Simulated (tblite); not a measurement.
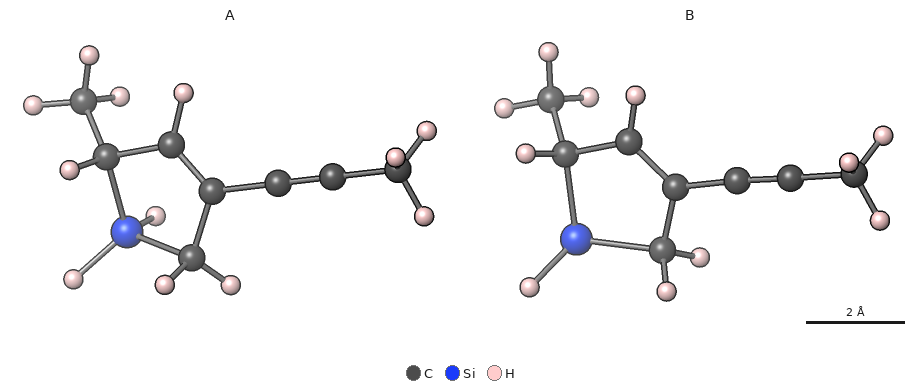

Two geometries of C8H12Si, drawn at one scale. One is the start of a relaxation, the other its converged end. The picture is a ball-and-stick view, seen at a tilt.

The calculation used tblite 0.8.0, GFN2-xTB geometry optimisation, gas phase. 

### Which one is relaxed?

Structure B is the relaxed one. After 100 geometry steps the energy has fallen by 67.9 kJ/mol. The atom that moves furthest after the best rigid fit is an H atom (0.98 Å). By element the largest moves are H 0.98 Å, C 0.43 Å, Si 0.34 Å. Among the contacts that change: C–C 1.481 → 1.412 Å, C–C 1.268 → 1.333 Å, C–Si 1.859 → 1.917 Å, C–H 1.132 → 1.081 Å. Among the angles between lasting bonds that change: H–C–H 115.0° → 106.2°, Si–C–H 105.8° → 113.3°, C–C–Si 97.8° → 104.3°. Among other motions, torsion angles change about C–Si by about 30°, C–Si by about 30°, C–C by about 25°.

Timing: the GFN2-xTB geometry optimisation behind this (21 atoms in its input) took 0.72 s of wall time on one thread of Arm Neoverse V2, with a peak memory of 0.18 GiB. The host was shared with other jobs.
